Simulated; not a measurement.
## Single-point calculation of GaN

- system: GaN (slab, 2 atoms in the cell)
- method: DFT PBE, scalar-relativistic, plane waves, PAW, PAW set soft_1, no spin polarisation

Figures and captions count atoms from 1; the log counts them from 0 in places.

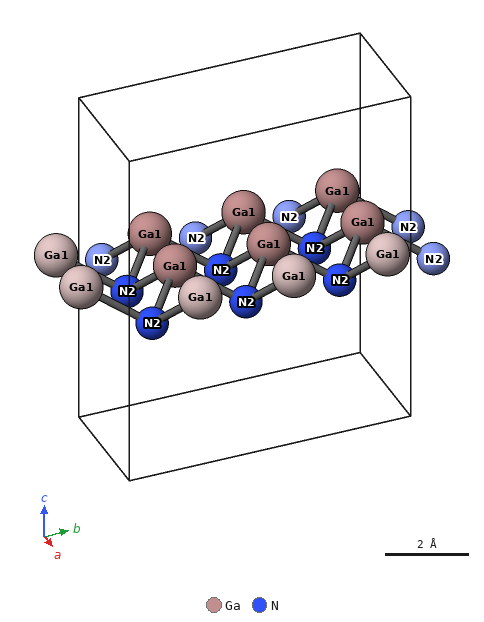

The input geometry (ball-and-stick view of the 2 × 3 repeat of the cell, with the vacuum cut short, seen slightly off an axis; neighbours outside the cell are drawn fainter; atoms are numbered from 1 in the order of the input). Near neighbours in the crystal (not all of them lie inside the picture): Ga has 3 N at 2.02 Å; N has 3 Ga at 2.02 Å.

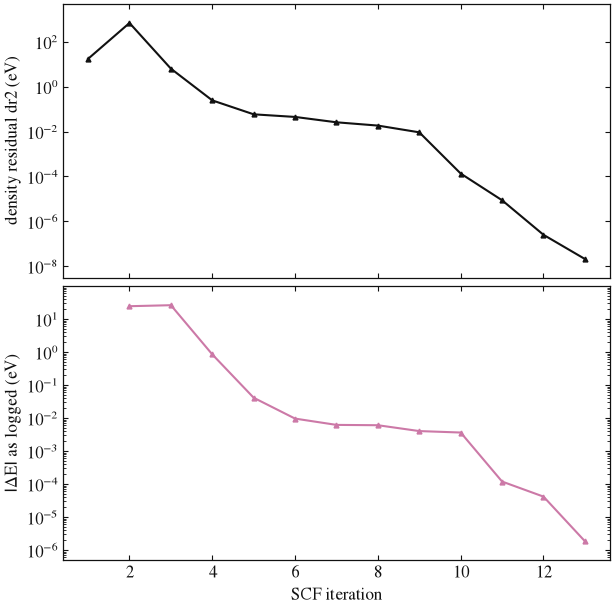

Convergence of the self-consistent field: density residual dr2 and size of the energy change against the SCF iteration. The residual comes down, with one marked jump up, by a factor of about 40, at step 2.

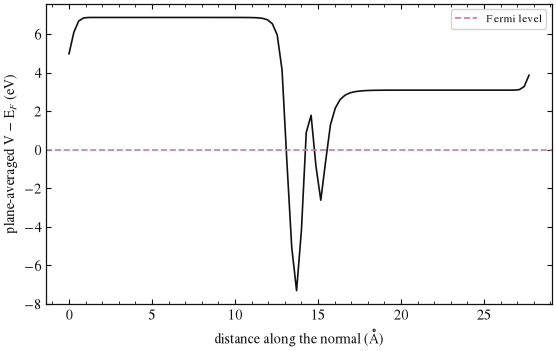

Plane average of the electrostatic potential energy of an electron across the cell, from the Fermi level. The vacuum level lies 3.09 eV above the Fermi level on the upper side and 6.86 eV on the lower.

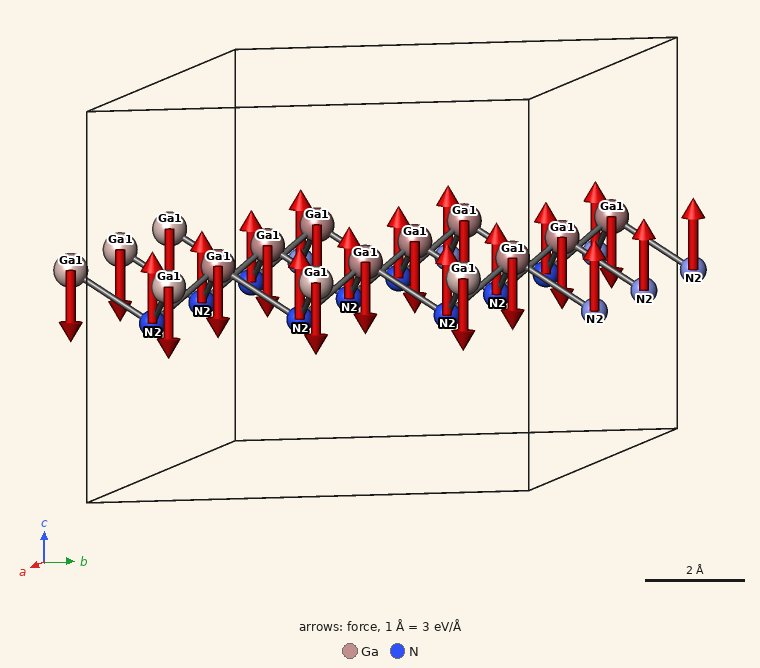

Forces on the atoms as red arrows (ball-and-stick view of the 3 × 3 repeat of the cell, with the vacuum cut short, seen slightly off an axis; neighbours outside the cell are drawn fainter; atoms are numbered from 1 in the order of the input). The largest act on Ga1 (4.44 eV/Å); N2 (4.44 eV/Å). The geometry is not a stationary point of this energy.

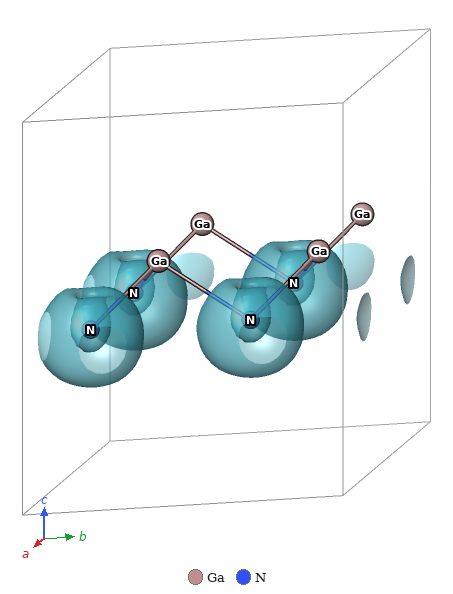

Isosurface of the ELF at 0.65 (cyan), seen slightly off an axis. Core shells and regions of very low density are left out. Sticks mark near contacts. Counts are for one cell; the picture repeats the cell along the surface. Profiles from the grid: Ga–N (2.02 Å): the ELF is about 0.45 at the midpoint. In a PAW calculation such maps are meaningful between the atoms, not at the nuclei.

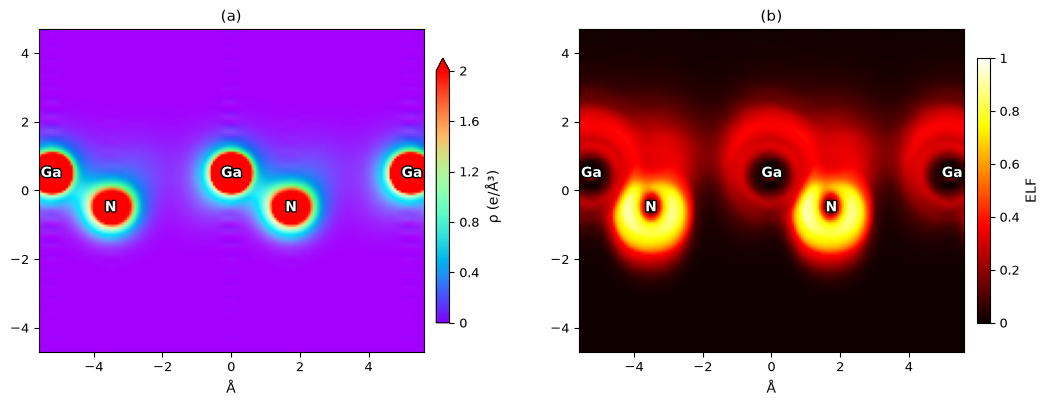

(a) valence pseudo-density; (b) ELF on the (110) plane of the calculation cell, a cut from vacuum to vacuum. Ga–N (2.02 Å): ρ is about 0.64 e/Å³ halfway; the ELF is about 0.45 at the midpoint. The density dies away to nearly zero in the vacuum.

The input and output of the run follow.

## The input
```yaml
crystal:
  lattice:
    - [3.033, 0.0, 0.0]
    - [-1.5165, 2.6266550497, 0.0]
    - [0.0, 0.0, 28.0]
  atoms:
    - { symbol: Ga, position: [0.3333333333, 0.6666666667, 0.5178571429] }
    - { symbol: "N", position: [0.6666666667, 0.3333333333, 0.4821428571] }
  periodic: [true, true, false]
basis:
  ecutwfc: 420
kpoints:
  mp_grid: { grid: [12, 12, 1] }
hamiltonian:
  xc: pbe
  pseudopotentials: { kind: paw, paw: { folder: soft_1 } }
scf:
  occupations: { method: gaussian, width: 0.02 }
output:
  forces: true
  stress: true
  eigenvalues: true
  write_density: true
  write_potential: true
  elf: true
  volumetric_format: npy
```

Launched with:
```bash
dft run input.yaml --threads 1 --pin off --max-ram 3072MiB --backend cpu --events-out ev --progress --plain --runs-dir out
```

## What the program printed
```
Engine: dft, aarch64-unknown-linux-gnu
Pseudopotentials: kind: paw
Pseudopotential: Ga, paw, valence charge 13, recommended cutoff 420 eV (normal), [file]
Pseudopotential: N, paw, valence charge 5, recommended cutoff 420 eV (normal), [file]
Functional definition: PBE
  parameter kappa = 0.804
  parameter beta = 0.06672455060314922
  exchange = pbe_x(kappa = kappa, mu = beta*pi^2/3)
  correlation = pbe_c(beta = beta)
Crystal: 2 atoms, lattice volume = 223.066 Å³
Basis set: ecut = 420 eV, 4305 PW (Γ), exchange–correlation on 48×48×384 points (8 copies of the dense FFT grid, shifted against one another)
Bands: 13, of which v1, the nominal top of the filled ones, is band 9 counted from 1 (8 counted from 0)
Symmetry: 6 space group operations
Space group: P3m1 (ITA 156), of the structure as read, at distance tolerance 6.1e-5 Å
k-points: 19 of 144 (time reversal used)
Non-local potential: Ga, projectors of the file, l = 0: 2, l = 1: 2, l = 2: 3, l = 3: 1
Non-local potential: N, projectors of the file, l = 0: 2, l = 1: 2, l = 2: 1
PAW form: soft (Blöchl's): semilocal exchange-correlation on the pseudo side does not see the compensation charge
PAW one-centre angular grid: Ga, 590 points (default); XC on 64 Gauss nodes
PAW one-centre angular grid: N, 110 points (default); XC on 64 Gauss nodes
Initial density: superposition of atomic densities (neutral atoms: chi_scale 0, normalization atom)
Initial wavefunctions: pseudopotential atomic-orbital guess
Functional: x = pbe(κ = 0.804, μ = 0.2195149727645171), c = pbe(β = 0.06672455060314922)
SCF iter   1: F=—  HF=-4167.641728 eV  |F-HF|=—  |Δ(HF+E_count)|=         —  Δρ=5.39e-2  dr2=1.74e1  ethr=3.10e-3  ⟨swp⟩=9.3  Hψ=1985  notcnv=0
preconditioner: auto → none  [insulator: Δε(μ)=1.688 eV  Ē_g=15.967 eV  σ=0.020 eV  W_gap=1.00  n_scr=14 (ndim 8)  ℏωp=10.5 eV  f_vac=0.804  D(μ)=0.00/eV (n_scr^D=0)  ε∞_Penn≈1.4]
SCF iter   2: F=—  HF=-4192.366487 eV  |F-HF|=—  |Δ(HF+E_count)|=    2.47e1  Δρ=1.49e-1  dr2=6.88e2  ethr=3.10e-3  ⟨swp⟩=9.4  Hψ=1346  notcnv=0  defer=9  recentre
preconditioner: auto → LDOS  [insulator: Δε(μ)=0.121 eV  Ē_g=12.713 eV  σ=0.020 eV  W_gap=0.84  n_scr=14 (ndim 8)  ℏωp=10.5 eV  f_vac=0.820  D(μ)=3.12/eV (n_scr^D=14)  ε∞_Penn≈1.7  β→1.0]
SCF iter   3: F=—  HF=-4165.892848 eV  |F-HF|=—  |Δ(HF+E_count)|=    2.65e1  Δρ=3.08e-2  dr2=6.35e0  ethr=3.10e-3  ⟨swp⟩=5.2  Hψ=1172  notcnv=0  defer=7
SCF iter   4: F=—  HF=-4165.039751 eV  |F-HF|=—  |Δ(HF+E_count)|=   8.53e-1  Δρ=6.68e-3  dr2=2.45e-1  ethr=3.10e-3  ⟨swp⟩=5.1  Hψ=766  notcnv=0
SCF iter   5: F=—  HF=-4164.998384 eV  |F-HF|=—  |Δ(HF+E_count)|=   4.14e-2  Δρ=1.99e-3  dr2=5.87e-2  ethr=1.36e-3  ⟨swp⟩=4.7  Hψ=668  notcnv=0
SCF iter   6: F=—  HF=-4164.988739 eV  |F-HF|=—  |Δ(HF+E_count)|=   9.65e-3  Δρ=1.36e-3  dr2=4.49e-2  ethr=3.26e-4  ⟨swp⟩=4.5  Hψ=610  notcnv=0
SCF iter   7: F=—  HF=-4164.982522 eV  |F-HF|=—  |Δ(HF+E_count)|=   6.22e-3  Δρ=8.24e-4  dr2=2.59e-2  ethr=2.50e-4  ⟨swp⟩=4.3  Hψ=551  notcnv=0
SCF iter   8: F=—  HF=-4164.976447 eV  |F-HF|=—  |Δ(HF+E_count)|=   6.08e-3  Δρ=5.58e-4  dr2=1.85e-2  ethr=1.44e-4  ⟨swp⟩=4.8  Hψ=465  notcnv=0  defer=2
SCF iter   9: F=—  HF=-4164.972405 eV  |F-HF|=—  |Δ(HF+E_count)|=   4.04e-3  Δρ=4.01e-4  dr2=9.26e-3  ethr=1.03e-4  ⟨swp⟩=4.3  Hψ=414  notcnv=0  defer=3
SCF iter  10: F=—  HF=-4164.968754 eV  |F-HF|=—  |Δ(HF+E_count)|=   3.65e-3  Δρ=1.04e-4  dr2=1.35e-4  ethr=5.15e-5  ⟨swp⟩=5.4  Hψ=552  notcnv=0  defer=1
SCF iter  11: F=—  HF=-4164.968873 eV  |F-HF|=—  |Δ(HF+E_count)|=   1.19e-4  Δρ=5.12e-5  dr2=8.71e-6  ethr=7.51e-7  ⟨swp⟩=4.7  Hψ=639  notcnv=0  defer=1
SCF iter  12: F=—  HF=-4164.968914 eV  |F-HF|=—  |Δ(HF+E_count)|=   4.16e-5  Δρ=1.39e-5  dr2=2.52e-7  ethr=4.84e-8  ⟨swp⟩=3.8  Hψ=613  notcnv=0  defer=1
SCF iter  13: F=-4164.968916 eV  HF=-4164.968916 eV  |F-HF|=7.12e-8  |Δ(HF+E_count)|=   1.85e-6  Δρ=3.10e-6  dr2=2.11e-8  ethr=5.56e-10  ⟨swp⟩=19.6  Hψ=2843  notcnv=0
SCF 1 converged in 13 iterations: F = -4164.968916 eV  dr2 = 2.11e-8
  greatest PAW one-centre occupation: 0.995 electrons in one spin orbital (limit 2), on the Ga atom at site 0 (counted from 0), in its partial waves of l = 2
WARN: The output density's exchange-correlation potential varies sharply where the density is thin. Do not read a vacuum level from v_tot or v_xc, or from such a field of the output density. On a cell that repeats whose density bears no net charge and no dipole along the vacuum's axis use v_es (v_loc + v_h of the components); under efield.dipole_correction with no amplitude use v_es + v_field, which holds any external_charges[].barrier, or the levels of the report's work_function block, which leave it out; under a non-zero efield.amplitude the vacuum is tilted and has no level; on a cell that repeats and bears such a dipole with no correction it is tilted too, and efield.dipole_correction with no amplitude gives each side of its ramp a level where efield: is served; in a cell that repeats whose density bears a net charge (total_charge, or a fill off its count) it is curved and has none; of a slab under crystal.periodic whose density bears no net charge use v_es, which has a level on each side, short of where the two are joined; of another it falls or rises all the way out and has none; of a slab beside external_charges read slab_vacuum_level instead, which it has where they leave it neutral. The grid or the basis barely resolves most such structure, and the values can differ between equally converged runs; as a rule a tighter scf.convergence.dr2_threshold does not remove it. Where the density itself ripples (under the LDA too) a higher basis.ecutwfc lessens it. The files hold the spikes' plane waves up to the density's cutoff. Files: v_tot_of_output_density and the like, and their columns of v_z.tsv (output.write_potential); v_xc_of_output_density and the like, and their columns of v_comp_z.tsv (output.write_potential_components). Measured: with its Gaussian average of σ = 0.25 Å subtracted twice, the exchange-correlation potential is over 0.1 eV at 7 of the grid points where the equally averaged density (valence and model cores) is under 1e-3 e/Å³, and 0.225 eV at the most among them, at an averaged density of 3.2e-8 e/Å³. The input density's (outcome.potential() and, of a run that writes arrays, v_tot and v_xc) is over 0.1 eV, so measured, at 116 points of its own thin density, 0.219 eV at the most. See output.write_potential in the manual, Limitations
SCF converged after 13 iterations
Free energy (F): -4164.968916 eV
Harris-Foulkes:  -4164.968916 eV  (|F-HF|=7.12e-8)
Internal energy: -4164.968622 eV  (E = F + TS)
E sigma→0 (E₀):  -4164.968769 eV
Entropy (-TS):   -0.000294 eV (-0.147 meV/atom)
Fermi energy:    -4.979410 eV
--- Per-component energies (eV) ---
  E_band       = -275.576678
  E_kinetic    = 232.847961
  E_local      = -24562.622586  (includes V_loc(G=0)·N_el)
  E_nonlocal   = -56.477166
  E_hartree    = 12332.317146
  E_xc         = -119.923095
  E_vxc        = -127.416703  (∫ρ·V_xc dr)
  E_paw        = -2118.853399  (= ΣΔE_a)
  E_vpaw       = -426.541454  (= ΣTr[D̂ρ^β])
  E_aug_tail   = 0.000579  (compensation charges beyond the density's cutoff)
  E_ewald      = 10127.741940
  E_smearing   = -0.000294  (= −TS)
  E_closure    = -0.000000  (closes the sum)
  Σ components = -4164.968916   (vs F -4164.968916, Δ=0.00e0)
--- Forces (eV/Å), atoms counted from 1 ---
  atom   1  Ga    -0.00000000    -0.00000000    -4.43812272
  atom   2  N      0.00000000    -0.00000000     4.43808093
  max |Σ_I F_I| component: 4.18e-5 eV/Å
--- 2D stress c σ (N/m, compression-positive) ---
        2.285767      -0.000000       0.000000
       -0.000000       2.285767       0.000000
        0.000000       0.000000       0.000000
  P = ½ c Tr σ = 2.2858 N/m
--- Band table (eV; the first three rows and the last of 19) ---
  k-point 0: bands = ["-20.0590", "-19.2563", "-19.2563", "-19.1289", "-19.1289", "-18.9927", "-10.6019", "-5.2330", "-4.7434", "-4.7434", "-2.3290 (-2.3322°)", "-1.4201", "-0.3847"]
  k-point 1: bands = ["-20.0395", "-19.2722", "-19.2470", "-19.1413", "-19.1262", "-18.8933", "-10.4957", "-5.2996", "-5.0461", "-4.8372", "-2.1639 (-2.1674°)", "-1.2562", "-0.1962"]
  k-point 2: bands = ["-20.0106", "-19.2792", "-19.2279", "-19.1596", "-19.1123", "-18.6306", "-10.2037", "-6.2362", "-5.0847", "-4.9064", "-1.7113 (-1.7148°)", "-0.7942", "0.2976"]
  k-point 18: bands = ["-20.0430", "-19.2907", "-19.1646", "-19.1511", "-19.0838", "-16.6002", "-10.0037", "-8.5915", "-6.5335", "-3.6513", "-1.0368", "0.6053", "4.2887"]
  ° read free of the cell's end (the report's vacuum.weakly_bound_levels)
```

## Summary

| quantity | value |
| --- | --- |
| outcome | converged |
| electrons treated | 18 |
| free energy | −4164.9689 eV |
| work function, top face | 3.09 eV |
| work function, bottom face | 6.86 eV |
| Fermi energy | −4.979 eV |
| gap on the k-point mesh | none (metallic) |
| work function (upper face) | 3.09 eV |
| largest force (length of the vector) | 4.438 eV/Å |
| hardware | 1 thread of Arm Neoverse N1, 98 GiB of memory available, shared host |
| wall time | 20 s |
| peak memory | 0.4 GiB |

## Remarks

The program warns: the exchange-correlation potential is rough where the density is thin.
